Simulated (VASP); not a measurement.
# C (Diamond): what each functional gives, and what it costs, part 3 of 5

How does the gap of C (Diamond) depend on the functional? LASPH is on for some levels and off for others; the table marks which. The start is a cell from a database of measured crystal structures.

VASP 6.6.1, plane waves and PAW; the level of theory is named at each step.

So far, least gap on mesh and path (eV): step 2 (bands, level LDA) 4.10; step 4 (bands, level r2SCAN) 4.32; step 5 (bands, level TB-mBJ) 4.95; step 6 (bands, level TPSS) 4.17; step 7 (bands, level BLYP) 4.45.

## Step 8: Starting orbitals for the hybrid

This step: PBE; plane waves and PAW (C) (VASP 6.6.1).

A hybrid converges badly from random orbitals, so a cheap semilocal run writes a WAVECAR on the same mesh first.

Input file INCAR:

```
SYSTEM = C
PREC = Accurate
ENCUT = 520
EDIFF = 1E-05
NELM = 100
ISMEAR = 0
SIGMA = 0.02
LREAL = .FALSE.
ALGO = Normal
GGA = PE
NBANDS = 10
LORBIT = 11
LWAVE = .TRUE.
LCHARG = .FALSE.
KPAR = 4
```

Input file POSCAR:

```
C
1.0
    0.0000000000      1.7833700000      1.7833700000
    1.7833700000      0.0000000000      1.7833700000
    1.7833700000      1.7833700000      0.0000000000
C
2
Direct
    0.0000000000      0.0000000000      0.0000000000
    0.2500000000      0.2500000000      0.2500000000
```

Input file KPOINTS:

```
Automatic mesh
0
Gamma
7 7 7
0 0 0
```

Potentials, in the order of the species: C (PBE family, release 64).

Command:

```bash
> mpirun -np 4 vasp_std
```

Numbers of over 12 decimals in the logs are rounded to 6 here.

Log:

```text
[... set-up lines as in an earlier step ...]
 entering main loop
       N       E                     dE             d eps       ncg     rms          rms(c)
DAV:   1    -0.106916354458E+01   -0.10692E+01   -0.52120E+03   416   0.802E+02
DAV:   2    -0.185171703461E+02   -0.17448E+02   -0.16927E+02   526   0.121E+02
DAV:   3    -0.188216142273E+02   -0.30444E+00   -0.30389E+00   474   0.130E+01
DAV:   4    -0.188222043724E+02   -0.59015E-03   -0.59010E-03   436   0.634E-01
DAV:   5    -0.188222052979E+02   -0.92550E-06   -0.92546E-06   460   0.242E-02    0.556E+00
DAV:   6    -0.183423081209E+02    0.47990E+00   -0.26811E-01   412   0.388E+00    0.332E+00
DAV:   7    -0.181807134369E+02    0.16159E+00   -0.32408E-01   432   0.432E+00    0.758E-01
DAV:   8    -0.181824666034E+02   -0.17532E-02   -0.77534E-03   406   0.704E-01    0.440E-02
DAV:   9    -0.181825037532E+02   -0.37150E-04   -0.69006E-05   484   0.708E-02    0.240E-02
DAV:  10    -0.181825233478E+02   -0.19595E-04   -0.15478E-05   414   0.378E-02    0.522E-03
DAV:  11    -0.181825234059E+02   -0.58101E-07   -0.20914E-07   218   0.458E-03
   1 F= -.18182523E+02 E0= -.18182523E+02  d E =-.316278E-16
 writing wavefunctions
```

Elapsed: 3 s, on 4 MPI ranks of AMD EPYC 7R43, shared host; peak memory 0.35 GiB; 8.7 s of CPU time.

Parts of OUTCAR (step 8):

```text
   k-points           NKPTS =     20   k-points in BZ     NKDIM =     20   number of bands    NBANDS=     10

   NELECT =       8.0000    total number of electrons

 E-fermi :   9.8386

 k-point     1 :       0.0000    0.0000    0.0000
  band No.  band energies     occupation
      1     -11.7466      2.00000
      2       9.7313      2.00000
      3       9.7313      2.00000
      4       9.7313      2.00000
      5      15.3208      0.00000
      6      15.3208      0.00000
      7      15.3208      0.00000
      8      23.0632      0.00000
      9      29.0247      0.00000
    ...

  Total        0.1752812      0.1752812      0.1752812      0.0000000      0.0000000      0.0000000
  in kB       24.7566255     24.7566255     24.7566255      0.0000000      0.0000000      0.0000000
  external PRESSURE =      24.7566255 kB  Pullay stress =       0.0000000 kB

  FREE ENERGIE OF THE ION-ELECTRON SYSTEM (eV)
  ---------------------------------------------------
  free  energy   TOTEN  =       -18.1825234059 eV

  energy  without entropy=      -18.1825234059  energy(sigma->0) =      -18.18252341

[... 10 parts as in an earlier step ...]

[... 7 further parts left out ...]
```

The gap is read on the k-mesh alone, so it is an upper bound where the band edges lie off the mesh.

A gap read on the k-mesh alone can miss the band edges.

This step gave:

```yaml
bands: 10
free_energy_toten: -18.18 eV
fermi_energy: 9.839 eV
pressure: 2.476 GPa
conduction_bottom_at_k: 0.4286, 0.4286, 0
gap_on_the_k_mesh: 4.261 eV
least_direct_gap_on_the_k_mesh: 5.590 eV
```

## Step 9: Bands with HSE06

This step: HSE06; plane waves and PAW (C) (VASP 6.6.1).

HSE06 mixes in a quarter of exact exchange at short range, at far higher cost; in semiconductors this cures much of the gap error, while metals seldom gain.

Input file INCAR:

```
SYSTEM = C
PREC = Accurate
ENCUT = 520
EDIFF = 1E-06
NELM = 100
ISMEAR = 0
SIGMA = 0.02
LREAL = .FALSE.
ALGO = Normal
LHFCALC = .TRUE.
AEXX = 0.25
GGA = PE
HFSCREEN = 0.2
LASPH = .TRUE.
NBANDS = 10
PRECFOCK = Fast
LORBIT = 11
LWAVE = .FALSE.
LCHARG = .FALSE.
KPAR = 4
```

POSCAR is that of step 8.

KPOINTS is that of step 8.

Input file KPOINTS_OPT:

```
Line mode
6
Line-mode
Reciprocal
  0.00000000   0.00000000   0.00000000 GAMMA
  0.50000000   0.00000000   0.50000000 X

  0.50000000   0.00000000   0.50000000 X
  0.50000000   0.25000000   0.75000000 W

  0.50000000   0.25000000   0.75000000 W
  0.37500000   0.37500000   0.75000000 K

  0.37500000   0.37500000   0.75000000 K
  0.00000000   0.00000000   0.00000000 GAMMA

  0.00000000   0.00000000   0.00000000 GAMMA
  0.50000000   0.50000000   0.50000000 L

  0.50000000   0.50000000   0.50000000 L
  0.62500000   0.25000000   0.62500000 U

  0.62500000   0.25000000   0.62500000 U
  0.50000000   0.25000000   0.75000000 W

  0.50000000   0.25000000   0.75000000 W
  0.50000000   0.50000000   0.50000000 L

  0.50000000   0.50000000   0.50000000 L
  0.37500000   0.37500000   0.75000000 K

  0.62500000   0.25000000   0.62500000 U
  0.50000000   0.00000000   0.50000000 X
```

The run starts from files that an earlier step left in the folder.

Command:

```bash
> mpirun -np 4 vasp_std
```

Log:

```text
[banner, memory and clock lines left out]
running    4 mpi-ranks, on    1 nodes
[...]
LDA part: xc-table for (Slater+PW92), standard interpolation
 found WAVECAR, reading the header
 POSCAR, INCAR and KPOINTS ok, starting setup
[...]
reading WAVECAR
 the WAVECAR file was read successfully
 initial charge from wavefunction
 entering main loop
       N       E                     dE             d eps       ncg     rms          rms(c)
DAV:   1    -0.210862327087E+02   -0.21086E+02   -0.28535E-01   414   0.416E+00    0.716E-01
DAV:   2    -0.210865694504E+02   -0.33674E-03   -0.14362E-03   430   0.322E-01    0.448E-01
DAV:   3    -0.210860014032E+02    0.56805E-03   -0.36872E-04   420   0.158E-01    0.243E-01
DAV:   4    -0.210858477497E+02    0.15365E-03   -0.11356E-04   408   0.913E-02    0.130E-01
DAV:   5    -0.210858060812E+02    0.41669E-04   -0.26968E-05   422   0.449E-02    0.697E-02
DAV:   6    -0.210857941141E+02    0.11967E-04   -0.64439E-06   420   0.225E-02    0.376E-02
DAV:   7    -0.210857905632E+02    0.35510E-05   -0.16067E-06   394   0.115E-02    0.204E-02
DAV:   8    -0.210857895608E+02    0.10024E-05   -0.36611E-07   206   0.571E-03    0.115E-02
DAV:   9    -0.210857892457E+02    0.31508E-06   -0.13122E-07   206   0.372E-03
   1 F= -.21085789E+02 E0= -.21085789E+02  d E =-.326892E-30
 Start KPOINTS_OPT (optional k-point list driver)
k-point batch [1-20\60]
       N       E                     dE             ncg
DAV:   1     0.263086271967E+03   -0.83945E+04      400
DAV:   2    -0.146322396624E+03   -0.40941E+03      512
DAV:   3    -0.166001420553E+03   -0.19679E+02      492
DAV:   4    -0.166189988397E+03   -0.18857E+00      440
DAV:   5    -0.166191940462E+03   -0.19521E-02      444
DAV:   6    -0.166191943969E+03   -0.35069E-05      452
DAV:   7    -0.166191943977E+03   -0.79987E-08      364
[...]
k-point batch [41-60\60]
       N       E                     dE             ncg
DAV:   1     0.174011454481E+03   -0.88431E+04      416
DAV:   2    -0.210242177232E+03   -0.38425E+03      508
DAV:   3    -0.220936317111E+03   -0.10694E+02      500
DAV:   4    -0.221019067771E+03   -0.82751E-01      484
DAV:   5    -0.221019267289E+03   -0.19952E-03      470
DAV:   6    -0.221019267541E+03   -0.25223E-06      460
```

Run time: 5.3 min. Hardware: 4 MPI ranks; peak memory 0.75 GiB.

OUTCAR, selected parts (step 9):

```text
 POSITION                                       TOTAL-FORCE (eV/Angst)
 -----------------------------------------------------------------------------------
      0.00000      0.00000      0.00000         0.000000     -0.000000     -0.000000
      0.89168      0.89168      0.89168        -0.000000      0.000000      0.000000
 -----------------------------------------------------------------------------------
    total drift:                               -0.000000     -0.000000     -0.000000

  FREE ENERGIE OF THE ION-ELECTRON SYSTEM (eV)
  ---------------------------------------------------
  free  energy   TOTEN  =       -21.0857892457 eV

  energy  without entropy=      -21.0857892457  energy(sigma->0) =      -21.08578925

[... 1 part as in an earlier step ...]

[... 2 further parts left out ...]
[key lines of the parts left out:]
E-fermi :   9.2575
```

The electronic bands at the labelled points (eV, zero at the valence-band top; v1 is the highest filled band, c1 the lowest empty one):

```
    point      v3      v2     v1     c1     c2     c3
        Γ    0.00    0.00   0.00   6.99   6.99   6.99
        X  -14.08   -6.87  -6.87   5.93   5.93  19.25
        W  -13.24   -9.04  -9.04  12.18  12.18  14.27
        K  -12.94  -10.12  -5.86   6.91  12.40  16.57
        Γ    0.00    0.00   0.00   6.99   6.99   6.99
        L  -14.62   -3.07  -3.07  10.04  10.04  10.36
        U  -12.94  -10.12  -5.86   6.91  12.40  16.57
        W  -13.24   -9.04  -9.04  12.18  12.18  14.27
        L  -14.62   -3.07  -3.07  10.04  10.04  10.36
        K  -12.94  -10.12  -5.86   6.91  12.40  16.57
jump to U  -12.94  -10.12  -5.86   6.91  12.40  16.57
        X  -14.08   -6.87  -6.87   5.93   5.93  19.25
```

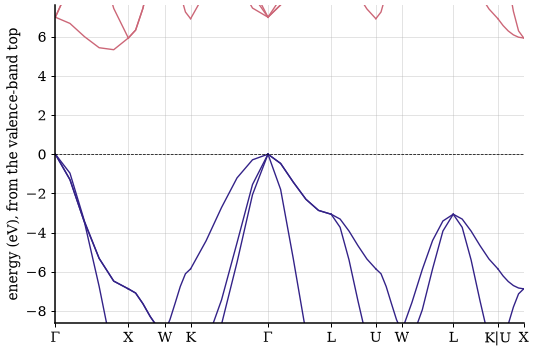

Electronic bands along the path; lines of filled and empty bands in two colours.

The gap is 5.33 eV, indirect, from Γ to a point between the labelled ones. Against LDA that is +1.23 eV; this run took 28 times the core time, on fewer points of the path.

## Step 10: Bands with B3LYP

This step: B3LYP; plane waves and PAW (C) (VASP 6.6.1).

B3LYP, with a fifth of exact exchange, was fitted to molecules.

INCAR: that of step 9 with these lines changed.

```diff
@@ -10,5 +10,7 @@
 LHFCALC = .TRUE.
-AEXX = 0.25
-GGA = PE
-HFSCREEN = 0.2
+AEXX = 0.2
+GGA = B3
+AGGAX = 0.72
+AGGAC = 0.81
+ALDAC = 0.19
 LASPH = .TRUE.
@@ -16,2 +18,3 @@
 PRECFOCK = Fast
+HFRCUT = -1
 LORBIT = 11
```

POSCAR is that of step 9.

KPOINTS is that of step 9.

KPOINTS_OPT is that of step 9.

Command:

```bash
> mpirun -np 4 vasp_std
```

Log:

```text
[banner, memory and clock lines left out]
running    4 mpi-ranks, on    1 nodes
[...]
[... a notice as in an earlier step ...]

 LDA part: xc-table for (Slater(with rela. corr.)+VWN3), standard interpolation
 found WAVECAR, reading the header
 POSCAR, INCAR and KPOINTS ok, starting setup
[...]
HFRCUT set to (new)   9.757082
 reading WAVECAR
 the WAVECAR file was read successfully
 initial charge from wavefunction
 entering main loop
       N       E                     dE             d eps       ncg     rms          rms(c)
DAV:   1    -0.201361583731E+02   -0.20136E+02   -0.24215E-01   400   0.345E+00    0.363E-01
DAV:   2    -0.201378051663E+02   -0.16468E-02   -0.90430E-03   422   0.891E-01    0.265E-01
DAV:   3    -0.201365833415E+02    0.12218E-02   -0.60394E-04   420   0.189E-01    0.144E-01
DAV:   4    -0.201362559292E+02    0.32741E-03   -0.31245E-04   438   0.133E-01    0.763E-02
DAV:   5    -0.201361816005E+02    0.74329E-04   -0.87858E-05   424   0.709E-02    0.418E-02
DAV:   6    -0.201361649004E+02    0.16700E-04   -0.20404E-05   442   0.335E-02    0.239E-02
DAV:   7    -0.201361611716E+02    0.37288E-05   -0.47327E-06   408   0.160E-02    0.141E-02
DAV:   8    -0.201361603797E+02    0.79192E-06   -0.11285E-06   230   0.799E-03
   1 F= -.20136160E+02 E0= -.20136160E+02  d E =-.132939E-12
 Start KPOINTS_OPT (optional k-point list driver)
k-point batch [1-20\60]
       N       E                     dE             ncg
DAV:   1     0.297472475143E+03   -0.83602E+04      400
DAV:   2    -0.112032753667E+03   -0.40951E+03      516
DAV:   3    -0.130002424026E+03   -0.17970E+02      494
DAV:   4    -0.130161197918E+03   -0.15877E+00      442
DAV:   5    -0.130162542524E+03   -0.13446E-02      446
DAV:   6    -0.130162544163E+03   -0.16393E-05      452
DAV:   7    -0.130162544165E+03   -0.22172E-08      364
[...]
k-point batch [41-60\60]
       N       E                     dE             ncg
DAV:   1     0.205816978840E+03   -0.88113E+04      416
DAV:   2    -0.173523072676E+03   -0.37934E+03      506
DAV:   3    -0.183222840999E+03   -0.96998E+01      492
DAV:   4    -0.183289087552E+03   -0.66247E-01      482
DAV:   5    -0.183289222072E+03   -0.13452E-03      472
DAV:   6    -0.183289222224E+03   -0.15229E-06      460
```

The job ended after 4.7 min (4 MPI ranks; peak memory 0.41 GiB).

From OUTCAR (step 10):

```text
 POSITION                                       TOTAL-FORCE (eV/Angst)
 -----------------------------------------------------------------------------------
      0.00000      0.00000      0.00000         0.000000      0.000000      0.000000
      0.89168      0.89168      0.89168        -0.000000     -0.000000     -0.000000
 -----------------------------------------------------------------------------------
    total drift:                                0.000000      0.000000     -0.000000

  FREE ENERGIE OF THE ION-ELECTRON SYSTEM (eV)
  ---------------------------------------------------
  free  energy   TOTEN  =       -20.1361603797 eV

  energy  without entropy=      -20.1361603797  energy(sigma->0) =      -20.13616038

[... 2 parts as in an earlier step ...]

[... 1 further part left out ...]
[key lines of the parts left out:]
E-fermi :   9.1002
```

The electronic bands at the labelled points (eV, zero at the valence-band top; v1 is the highest filled band, c1 the lowest empty one):

| point | v3 | v2 | v1 | c1 | c2 | c3 |
| --- | --- | --- | --- | --- | --- | --- |
| Γ | 0.00 | 0.00 | 0.00 | 7.44 | 7.44 | 7.44 |
| X | -13.65 | -6.66 | -6.66 | 6.67 | 6.67 | 19.30 |
| W | -12.86 | -8.72 | -8.72 | 12.75 | 12.75 | 14.60 |
| K | -12.55 | -9.76 | -5.67 | 7.62 | 12.91 | 16.75 |
| Γ | 0.00 | 0.00 | 0.00 | 7.44 | 7.44 | 7.44 |
| L | -14.14 | -2.98 | -2.98 | 10.51 | 10.51 | 10.87 |
| U | -12.55 | -9.76 | -5.67 | 7.62 | 12.91 | 16.75 |
| W | -12.86 | -8.72 | -8.72 | 12.75 | 12.75 | 14.60 |
| L | -14.14 | -2.98 | -2.98 | 10.51 | 10.51 | 10.87 |
| K | -12.55 | -9.76 | -5.67 | 7.62 | 12.91 | 16.75 |
| jump to U | -12.55 | -9.76 | -5.67 | 7.62 | 12.91 | 16.75 |
| X | -13.65 | -6.66 | -6.66 | 6.67 | 6.67 | 19.30 |

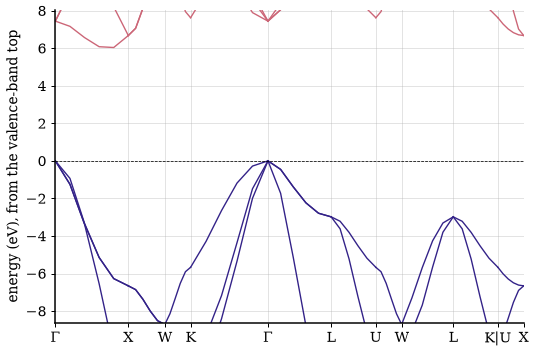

Electronic bands along the path; lines of filled and empty bands in two colours.

The gap is 6.04 eV, indirect, from Γ to a point between the labelled ones. Against LDA that is +1.94 eV; this run took 25 times the core time, on fewer points of the path.

[end of part 3 of 5]

[Lines on the potential files, build, host, timing and source positions are cut from VASP's logs without a mark.]

[Logs are printed without paths, hosts, clocks, repeated set-up lines and the standing remarks that a program may print on its own settings, such as how far it seeks lower states.]

[Hosts, paths, dates, database ids (printed as entryN), source tags and the programs' standing remarks are cut or masked in the printed files.]

[A measured line is paired with the nearest computed mode of its activity, which favours agreement.]

[In band tables of VASP the shares of atoms and orbitals are scaled to a sum of 1 inside the atoms' spheres.]
